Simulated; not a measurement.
# Bridging oxygens in 48SiO₂–28B₂O₃–12MgO–12K₂O (mol %) glass

A 48SiO₂–28B₂O₃–12MgO–12K₂O (mol %) glass at 2.34 g/cm³. 172 atoms were held at 3000 K as a melt, then quenched to 300 K at 20 K/ps, with Guillot and Sator's pair potential (2007) with the boron terms of Wang and co-workers (2018), and the energy was minimised.

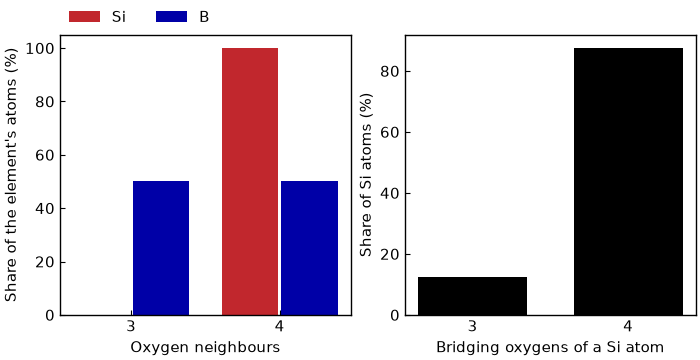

All 24 Si atoms have four oxygen neighbours. Of the 28 B atoms 14 have three oxygen neighbours and 14 have four. Bonds to Mg and K aren't counted here. An oxygen bridges where it is bound to two or more Si or B atoms: 92 of the 102 oxygens do, 10 hang on one such atom. On average a Si atom has 3.88 bridging oxygens. Neighbouring units (each a Si or B atom with its oxygens) share one corner each, never an edge.

Unless a measurement is named, the values are calculated.

Measured cost: 42 s on 4 threads of Arm Neoverse V2, shared host (SCF, LDA, K6Mg3Si12B14O51, 172 atoms, k-mesh 1×1×1, cutoff 420 eV).
